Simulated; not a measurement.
## Run report: GaH3, molecular dynamics (part 1 of 3)

- system: GaH3
- method: RKS CAM-B3LYP-D4/def2-SVP

It belongs to a series of runs on one base structure; here: dynamics from the highest image of the converged band.

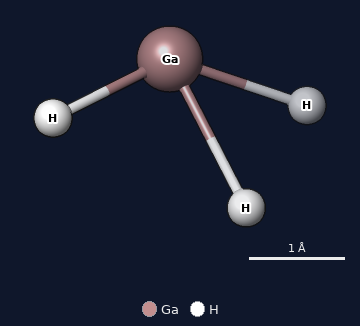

**Figure 1.** The input geometry (ball-and-stick view, seen at a tilt). Sticks mark near contacts.

The input:
```yaml
crystal:
  periodic: [false, false, false]
  atoms:
    - { symbol: Ga, position_ang: [0.382412, 0.0, -0.515783] }
    - { symbol: H, position_ang: [0.626061, -4.5e-05, 1.272727] }
    - { symbol: H, position_ang: [1.695519, 1.8e-05, 0.317666] }
    - { symbol: H, position_ang: [-1.125392, 2.7e-05, -0.16311] }
basis:
  gaussian: { orbitals: def2-SVP }
hamiltonian:
  xc: cam_b3lyp
  dispersion: d4
md:
  timestep: 0.5
  n_steps: 200
  ensemble: nve
  temperature: 300.0
  initial_velocities: maxwell_boltzmann
  seed: 8665
```

Launch command:
```bash
dft run input.yaml --threads 1 --pin off --max-ram 2048MiB --backend cpu --events-out ev --progress --plain --runs-dir out
```

What the program printed:
```
Engine: dft, aarch64-unknown-linux-gnu
Functional definition: CAM-B3LYP
  parameter alpha = 0.19
  parameter beta = 0.46
  parameter omega = 0.33/bohr
  parameter ac = 0.81
  exchange = (1 - alpha - beta)*b88_x + beta*b88_x_sr(omega) + alpha*exact_x + beta*exact_x_lr(omega)
  correlation = (1 - ac)*vwn5_c + ac*lyp_c
508 factors; integrals over basis functions are off by at most 4.3e-4 eV
153 factors; integrals over basis functions are off by at most 3.9e-6 eV
mean field evaluation 1: about -52418.9955 eV, gradient 1.9e1 eV
mean field evaluation 2: about -52419.0898 eV, gradient 2.1e1 eV
mean field evaluation 4: about -52419.6982 eV, gradient 4.7e-1 eV
mean field evaluation 8: about -52419.6986 eV, gradient 2.2e-3 eV
mean field -52419.69864395 eV, -1926.3883938174 hartree, gradient 1.9e-5 eV, S^2 0.000000; 0 other end points of the search recorded, 0 dependent functions left out
the calculation of the forces begins
reference -52419.69873820 eV, -1926.3883972810 hartree; 17, 17 occupied and 30, 30 virtual orbitals, 508 factors
md step     0: t =     0.00 fs  T =   300.0 K  F+E_penalty+E_count = -52419.72781624 eV  E_kin = 0.077556 eV  conserved = -52419.65026024 eV  (23 SCF iters)
these checks for a lower state are left out or cut short: starts, cluster_reference, orbital_swaps, neighbouring_geometries, increment
508 factors; integrals over basis functions are off by at most 4.2e-4 eV
153 factors; integrals over basis functions are off by at most 3.9e-6 eV
mean field evaluation 16: about -52419.6979 eV, gradient 1.9e-2 eV
mean field -52419.69785359 eV, -1926.3883647719 hartree, gradient 5.4e-5 eV, S^2 0.000000; 0 other end points of the search recorded, 0 dependent functions left out
the calculation of the forces begins
reference -52419.69794780 eV, -1926.3883682343 hartree; 17, 17 occupied and 30, 30 virtual orbitals, 508 factors
md step     1: t =     0.50 fs  T =   297.0 K  F+E_penalty+E_count = -52419.72701984 eV  E_kin = 0.076768 eV  conserved = -52419.65025200 eV  (25 SCF iters)
[... from here on the SCF iterations and repeated set-up lines of each step are left out, up to the last step ...]
md step     2: t =     1.00 fs  T =   288.4 K  F+E_penalty+E_count = -52419.72477704 eV  E_kin = 0.074550 eV  conserved = -52419.65022747 eV  (25 SCF iters)
md step     3: t =     1.50 fs  T =   275.8 K  F+E_penalty+E_count = -52419.72147570 eV  E_kin = 0.071287 eV  conserved = -52419.65018862 eV  (25 SCF iters)
md step     4: t =     2.00 fs  T =   261.4 K  F+E_penalty+E_count = -52419.71772706 eV  E_kin = 0.067587 eV  conserved = -52419.65014005 eV  (26 SCF iters)
md step     5: t =     2.50 fs  T =   248.4 K  F+E_penalty+E_count = -52419.71429513 eV  E_kin = 0.064207 eV  conserved = -52419.65008775 eV  (25 SCF iters)
md step     6: t =     3.00 fs  T =   239.7 K  F+E_penalty+E_count = -52419.71199906 eV  E_kin = 0.061960 eV  conserved = -52419.65003898 eV  (26 SCF iters)
md step     7: t =     3.50 fs  T =   238.3 K  F+E_penalty+E_count = -52419.71160288 eV  E_kin = 0.061603 eV  conserved = -52419.64999970 eV  (24 SCF iters)
md step     8: t =     4.00 fs  T =   246.6 K  F+E_penalty+E_count = -52419.71372048 eV  E_kin = 0.063747 eV  conserved = -52419.64997396 eV  (25 SCF iters)
md step     9: t =     4.50 fs  T =   266.1 K  F+E_penalty+E_count = -52419.71875602 eV  E_kin = 0.068794 eV  conserved = -52419.64996226 eV  (25 SCF iters)
md step    10: t =     5.00 fs  T =   297.6 K  F+E_penalty+E_count = -52419.72689818 eV  E_kin = 0.076937 eV  conserved = -52419.64996146 eV  (25 SCF iters)
md step    11: t =     5.50 fs  T =   341.2 K  F+E_penalty+E_count = -52419.73817042 eV  E_kin = 0.088205 eV  conserved = -52419.64996556 eV  (25 SCF iters)
md step    12: t =     6.00 fs  T =   396.7 K  F+E_penalty+E_count = -52419.75252611 eV  E_kin = 0.102559 eV  conserved = -52419.64996681 eV  (27 SCF iters)
md step    13: t =     6.50 fs  T =   464.2 K  F+E_penalty+E_count = -52419.76996793 eV  E_kin = 0.120009 eV  conserved = -52419.64995860 eV  (27 SCF iters)
md step    14: t =     7.00 fs  T =   544.4 K  F+E_penalty+E_count = -52419.79066113 eV  E_kin = 0.140726 eV  conserved = -52419.64993499 eV  (27 SCF iters)
md step    15: t =     7.50 fs  T =   638.8 K  F+E_penalty+E_count = -52419.81502419 eV  E_kin = 0.165130 eV  conserved = -52419.64989378 eV  (26 SCF iters, 3 dispersion substeps)
md step    16: t =     8.00 fs  T =   750.2 K  F+E_penalty+E_count = -52419.84377361 eV  E_kin = 0.193938 eV  conserved = -52419.64983546 eV  (28 SCF iters, 3 dispersion substeps)
md step    17: t =     8.50 fs  T =   882.6 K  F+E_penalty+E_count = -52419.87792186 eV  E_kin = 0.228158 eV  conserved = -52419.64976366 eV  (25 SCF iters, 3 dispersion substeps)
md step    18: t =     9.00 fs  T =  1040.7 K  F+E_penalty+E_count = -52419.91872756 eV  E_kin = 0.269043 eV  conserved = -52419.64968477 eV  (27 SCF iters, 3 dispersion substeps)
md step    19: t =     9.50 fs  T =  1230.1 K  F+E_penalty+E_count = -52419.96760502 eV  E_kin = 0.317998 eV  conserved = -52419.64960706 eV  (27 SCF iters, 3 dispersion substeps)
md step    20: t =    10.00 fs  T =  1456.2 K  F+E_penalty+E_count = -52420.02600344 eV  E_kin = 0.376464 eV  conserved = -52419.64953976 eV  (26 SCF iters, 3 dispersion substeps)
md step    21: t =    10.50 fs  T =  1724.3 K  F+E_penalty+E_count = -52420.09526743 eV  E_kin = 0.445774 eV  conserved = -52419.64949295 eV  (27 SCF iters, 3 dispersion substeps)
md step    22: t =    11.00 fs  T =  2038.6 K  F+E_penalty+E_count = -52420.17648774 eV  E_kin = 0.527012 eV  conserved = -52419.64947616 eV  (27 SCF iters, 3 dispersion substeps)
md step    23: t =    11.50 fs  T =  2401.6 K  F+E_penalty+E_count = -52420.27035584 eV  E_kin = 0.620858 eV  conserved = -52419.64949822 eV  (26 SCF iters, 3 dispersion substeps)
md step    24: t =    12.00 fs  T =  2814.0 K  F+E_penalty+E_count = -52420.37703244 eV  E_kin = 0.727467 eV  conserved = -52419.64956499 eV  (26 SCF iters, 3 dispersion substeps)
md step    25: t =    12.50 fs  T =  3273.9 K  F+E_penalty+E_count = -52420.49605125 eV  E_kin = 0.846372 eV  conserved = -52419.64967928 eV  (27 SCF iters, 3 dispersion substeps)
md step    26: t =    13.00 fs  T =  3777.0 K  F+E_penalty+E_count = -52420.62626916 eV  E_kin = 0.976430 eV  conserved = -52419.64983954 eV  (27 SCF iters, 3 dispersion substeps)
md step    27: t =    13.50 fs  T =  4316.2 K  F+E_penalty+E_count = -52420.76587206 eV  E_kin = 1.115831 eV  conserved = -52419.65004090 eV  (26 SCF iters, 3 dispersion substeps)
md step    28: t =    14.00 fs  T =  4882.2 K  F+E_penalty+E_count = -52420.91243288 eV  E_kin = 1.262158 eV  conserved = -52419.65027442 eV  (25 SCF iters, 3 dispersion substeps)
md step    29: t =    14.50 fs  T =  5463.8 K  F+E_penalty+E_count = -52421.06302626 eV  E_kin = 1.412496 eV  conserved = -52419.65053059 eV  (25 SCF iters, 3 dispersion substeps)
md step    30: t =    15.00 fs  T =  6048.2 K  F+E_penalty+E_count = -52421.21437052 eV  E_kin = 1.563574 eV  conserved = -52419.65079658 eV  (23 SCF iters, 3 dispersion substeps)
md step    31: t =    15.50 fs  T =  6622.0 K  F+E_penalty+E_count = -52421.36298998 eV  E_kin = 1.711928 eV  conserved = -52419.65106239 eV  (23 SCF iters, 3 dispersion substeps)
md step    32: t =    16.00 fs  T =  7171.8 K  F+E_penalty+E_count = -52421.50537204 eV  E_kin = 1.854053 eV  conserved = -52419.65131930 eV  (23 SCF iters, 3 dispersion substeps)
md step    33: t =    16.50 fs  T =  7684.3 K  F+E_penalty+E_count = -52421.63811445 eV  E_kin = 1.986555 eV  conserved = -52419.65155959 eV  (23 SCF iters, 3 dispersion substeps)
md step    34: t =    17.00 fs  T =  8147.5 K  F+E_penalty+E_count = -52421.75805746 eV  E_kin = 2.106283 eV  conserved = -52419.65177396 eV  (23 SCF iters, 3 dispersion substeps)
md step    35: t =    17.50 fs  T =  8550.4 K  F+E_penalty+E_count = -52421.86241848 eV  E_kin = 2.210462 eV  conserved = -52419.65195668 eV  (22 SCF iters, 3 dispersion substeps)
md step    36: t =    18.00 fs  T =  8884.4 K  F+E_penalty+E_count = -52421.94890732 eV  E_kin = 2.296806 eV  conserved = -52419.65210092 eV  (22 SCF iters, 3 dispersion substeps)
md step    37: t =    18.50 fs  T =  9142.9 K  F+E_penalty+E_count = -52422.01582260 eV  E_kin = 2.363619 eV  conserved = -52419.65220332 eV  (22 SCF iters, 3 dispersion substeps)
md step    38: t =    19.00 fs  T =  9321.7 K  F+E_penalty+E_count = -52422.06210393 eV  E_kin = 2.409840 eV  conserved = -52419.65226404 eV  (21 SCF iters, 3 dispersion substeps)
md step    39: t =    19.50 fs  T =  9419.2 K  F+E_penalty+E_count = -52422.08733637 eV  E_kin = 2.435054 eV  conserved = -52419.65228261 eV  (22 SCF iters, 3 dispersion substeps)
md step    40: t =    20.00 fs  T =  9436.2 K  F+E_penalty+E_count = -52422.09171808 eV  E_kin = 2.439453 eV  conserved = -52419.65226553 eV  (21 SCF iters, 3 dispersion substeps)
md step    41: t =    20.50 fs  T =  9375.4 K  F+E_penalty+E_count = -52422.07596210 eV  E_kin = 2.423741 eV  conserved = -52419.65222094 eV  (21 SCF iters, 3 dispersion substeps)
md step    42: t =    21.00 fs  T =  9241.1 K  F+E_penalty+E_count = -52422.04116326 eV  E_kin = 2.389004 eV  conserved = -52419.65215897 eV  (21 SCF iters, 3 dispersion substeps)
md step    43: t =    21.50 fs  T =  9038.2 K  F+E_penalty+E_count = -52421.98864457 eV  E_kin = 2.336557 eV  conserved = -52419.65208782 eV  (21 SCF iters, 3 dispersion substeps)
md step    44: t =    22.00 fs  T =  8772.3 K  F+E_penalty+E_count = -52421.91982434 eV  E_kin = 2.267811 eV  conserved = -52419.65201340 eV  (21 SCF iters, 3 dispersion substeps)
md step    45: t =    22.50 fs  T =  8448.8 K  F+E_penalty+E_count = -52421.83611897 eV  E_kin = 2.184177 eV  conserved = -52419.65194181 eV  (22 SCF iters, 3 dispersion substeps)
md step    46: t =    23.00 fs  T =  8072.9 K  F+E_penalty+E_count = -52421.73887812 eV  E_kin = 2.087006 eV  conserved = -52419.65187189 eV  (23 SCF iters, 3 dispersion substeps)
md step    47: t =    23.50 fs  T =  7649.6 K  F+E_penalty+E_count = -52421.62938969 eV  E_kin = 1.977586 eV  conserved = -52419.65180324 eV  (23 SCF iters, 3 dispersion substeps)
md step    48: t =    24.00 fs  T =  7183.9 K  F+E_penalty+E_count = -52421.50891628 eV  E_kin = 1.857186 eV  conserved = -52419.65172995 eV  (23 SCF iters, 3 dispersion substeps)
md step    49: t =    24.50 fs  T =  6680.8 K  F+E_penalty+E_count = -52421.37877878 eV  E_kin = 1.727133 eV  conserved = -52419.65164551 eV  (23 SCF iters, 3 dispersion substeps)
md step    50: t =    25.00 fs  T =  6146.2 K  F+E_penalty+E_count = -52421.24046345 eV  E_kin = 1.588921 eV  conserved = -52419.65154219 eV  (23 SCF iters, 3 dispersion substeps)
md step    51: t =    25.50 fs  T =  5586.9 K  F+E_penalty+E_count = -52421.09573865 eV  E_kin = 1.444327 eV  conserved = -52419.65141208 eV  (23 SCF iters, 3 dispersion substeps)
md step    52: t =    26.00 fs  T =  5011.3 K  F+E_penalty+E_count = -52420.94676077 eV  E_kin = 1.295510 eV  conserved = -52419.65125083 eV  (23 SCF iters, 3 dispersion substeps)
md step    53: t =    26.50 fs  T =  4429.4 K  F+E_penalty+E_count = -52420.79613882 eV  E_kin = 1.145083 eV  conserved = -52419.65105599 eV  (24 SCF iters, 3 dispersion substeps)
md step    54: t =    27.00 fs  T =  3853.2 K  F+E_penalty+E_count = -52420.64694740 eV  E_kin = 0.996116 eV  conserved = -52419.65083107 eV  (25 SCF iters, 3 dispersion substeps)
md step    55: t =    27.50 fs  T =  3295.9 K  F+E_penalty+E_count = -52420.50265513 eV  E_kin = 0.852067 eV  conserved = -52419.65058822 eV  (25 SCF iters, 3 dispersion substeps)
md step    56: t =    28.00 fs  T =  2771.9 K  F+E_penalty+E_count = -52420.36693540 eV  E_kin = 0.716587 eV  conserved = -52419.65034793 eV  (25 SCF iters, 3 dispersion substeps)
md step    57: t =    28.50 fs  T =  2294.7 K  F+E_penalty+E_count = -52420.24336519 eV  E_kin = 0.593228 eV  conserved = -52419.65013675 eV  (25 SCF iters, 3 dispersion substeps)
md step    58: t =    29.00 fs  T =  1876.3 K  F+E_penalty+E_count = -52420.13505065 eV  E_kin = 0.485068 eV  conserved = -52419.64998219 eV  (27 SCF iters, 3 dispersion substeps)
md step    59: t =    29.50 fs  T =  1525.5 K  F+E_penalty+E_count = -52420.04426577 eV  E_kin = 0.394364 eV  conserved = -52419.64990201 eV  (27 SCF iters, 3 dispersion substeps)
md step    60: t =    30.00 fs  T =  1246.9 K  F+E_penalty+E_count = -52419.97224100 eV  E_kin = 0.322346 eV  conserved = -52419.64989537 eV  (28 SCF iters, 3 dispersion substeps)
md step    61: t =    30.50 fs  T =  1041.7 K  F+E_penalty+E_count = -52419.91922679 eV  E_kin = 0.269291 eV  conserved = -52419.64993628 eV  (28 SCF iters, 3 dispersion substeps)
md step    62: t =    31.00 fs  T =   908.7 K  F+E_penalty+E_count = -52419.88489635 eV  E_kin = 0.234915 eV  conserved = -52419.64998141 eV  (28 SCF iters, 3 dispersion substeps)
md step    63: t =    31.50 fs  T =   847.3 K  F+E_penalty+E_count = -52419.86901589 eV  E_kin = 0.219041 eV  conserved = -52419.64997465 eV  (28 SCF iters, 3 dispersion substeps)
md step    64: t =    32.00 fs  T =   860.2 K  F+E_penalty+E_count = -52419.87224917 eV  E_kin = 0.222382 eV  conserved = -52419.64986679 eV  (25 SCF iters, 3 dispersion substeps)
md step    65: t =    32.50 fs  T =   956.3 K  F+E_penalty+E_count = -52419.89685058 eV  E_kin = 0.247218 eV  conserved = -52419.64963306 eV  (27 SCF iters, 3 dispersion substeps)
md step    66: t =    33.00 fs  T =  1151.4 K  F+E_penalty+E_count = -52419.94696695 eV  E_kin = 0.297672 eV  conserved = -52419.64929525 eV  (26 SCF iters, 3 dispersion substeps)
md step    67: t =    33.50 fs  T =  1467.1 K  F+E_penalty+E_count = -52420.02822544 eV  E_kin = 0.379286 eV  conserved = -52419.64893920 eV  (27 SCF iters, 3 dispersion substeps)
md step    68: t =    34.00 fs  T =  1925.0 K  F+E_penalty+E_count = -52420.14636089 eV  E_kin = 0.497645 eV  conserved = -52419.64871561 eV  (25 SCF iters, 3 dispersion substeps)
md step    69: t =    34.50 fs  T =  2538.0 K  F+E_penalty+E_count = -52420.30493287 eV  E_kin = 0.656134 eV  conserved = -52419.64879852 eV  (24 SCF iters, 3 dispersion substeps)
md step    70: t =    35.00 fs  T =  3301.3 K  F+E_penalty+E_count = -52420.50275706 eV  E_kin = 0.853446 eV  conserved = -52419.64931086 eV  (24 SCF iters, 3 dispersion substeps)
md step    71: t =    35.50 fs  T =  4185.2 K  F+E_penalty+E_count = -52420.73218523 eV  E_kin = 1.081947 eV  conserved = -52419.65023818 eV  (23 SCF iters, 3 dispersion substeps)
md step    72: t =    36.00 fs  T =  5136.6 K  F+E_penalty+E_count = -52420.97933723 eV  E_kin = 1.327913 eV  conserved = -52419.65142468 eV  (25 SCF iters, 3 dispersion substeps)
md step    73: t =    36.50 fs  T =  6087.7 K  F+E_penalty+E_count = -52421.22642411 eV  E_kin = 1.573798 eV  conserved = -52419.65262653 eV  (23 SCF iters, 3 dispersion substeps)
md step    74: t =    37.00 fs  T =  6969.1 K  F+E_penalty+E_count = -52421.45528181 eV  E_kin = 1.801658 eV  conserved = -52419.65362401 eV  (24 SCF iters, 3 dispersion substeps)
md step    75: t =    37.50 fs  T =  7722.3 K  F+E_penalty+E_count = -52421.65065588 eV  E_kin = 1.996374 eV  conserved = -52419.65428194 eV  (24 SCF iters, 3 dispersion substeps)
md step    76: t =    38.00 fs  T =  8307.7 K  F+E_penalty+E_count = -52421.80225829 eV  E_kin = 2.147700 eV  conserved = -52419.65455853 eV  (22 SCF iters, 3 dispersion substeps)
md step    77: t =    38.50 fs  T =  8706.7 K  F+E_penalty+E_count = -52421.90535640 eV  E_kin = 2.250851 eV  conserved = -52419.65450543 eV  (22 SCF iters, 3 dispersion substeps)
md step    78: t =    39.00 fs  T =  8919.8 K  F+E_penalty+E_count = -52421.96015421 eV  E_kin = 2.305943 eV  conserved = -52419.65421104 eV  (22 SCF iters, 3 dispersion substeps)
md step    79: t =    39.50 fs  T =  8961.7 K  F+E_penalty+E_count = -52421.97054166 eV  E_kin = 2.316776 eV  conserved = -52419.65376583 eV  (22 SCF iters, 3 dispersion substeps)
md step    80: t =    40.00 fs  T =  8856.2 K  F+E_penalty+E_count = -52421.94274552 eV  E_kin = 2.289492 eV  conserved = -52419.65325322 eV  (22 SCF iters, 3 dispersion substeps)
md step    81: t =    40.50 fs  T =  8631.6 K  F+E_penalty+E_count = -52421.88417943 eV  E_kin = 2.231454 eV  conserved = -52419.65272580 eV  (22 SCF iters, 3 dispersion substeps)
md step    82: t =    41.00 fs  T =  8318.1 K  F+E_penalty+E_count = -52421.80261724 eV  E_kin = 2.150395 eV  conserved = -52419.65222190 eV  (22 SCF iters, 3 dispersion substeps)
md step    83: t =    41.50 fs  T =  7944.5 K  F+E_penalty+E_count = -52421.70558402 eV  E_kin = 2.053819 eV  conserved = -52419.65176533 eV  (21 SCF iters, 3 dispersion substeps)
md step    84: t =    42.00 fs  T =  7537.2 K  F+E_penalty+E_count = -52421.59988716 eV  E_kin = 1.948519 eV  conserved = -52419.65136854 eV  (21 SCF iters, 3 dispersion substeps)
md step    85: t =    42.50 fs  T =  7118.7 K  F+E_penalty+E_count = -52421.49134764 eV  E_kin = 1.840318 eV  conserved = -52419.65102969 eV  (21 SCF iters, 3 dispersion substeps)
md step    86: t =    43.00 fs  T =  6708.0 K  F+E_penalty+E_count = -52421.38488857 eV  E_kin = 1.734140 eV  conserved = -52419.65074816 eV  (21 SCF iters, 3 dispersion substeps)
md step    87: t =    43.50 fs  T =  6321.3 K  F+E_penalty+E_count = -52421.28469869 eV  E_kin = 1.634175 eV  conserved = -52419.65052354 eV  (22 SCF iters, 3 dispersion substeps)
md step    88: t =    44.00 fs  T =  5971.9 K  F+E_penalty+E_count = -52421.19420829 eV  E_kin = 1.543852 eV  conserved = -52419.65035632 eV  (21 SCF iters, 3 dispersion substeps)
md step    89: t =    44.50 fs  T =  5669.8 K  F+E_penalty+E_count = -52421.11599541 eV  E_kin = 1.465751 eV  conserved = -52419.65024469 eV  (22 SCF iters, 3 dispersion substeps)
md step    90: t =    45.00 fs  T =  5421.6 K  F+E_penalty+E_count = -52421.05176464 eV  E_kin = 1.401579 eV  conserved = -52419.65018555 eV  (22 SCF iters, 3 dispersion substeps)
```

The CAM-B3LYP-D4/def2-SVP dynamics run behind this (4 atoms in its input) needed 2.7 min of wall time on one thread of Arm Neoverse V2, with a peak memory of 0.093 GiB. The host was shared with other jobs. The program was a development build.
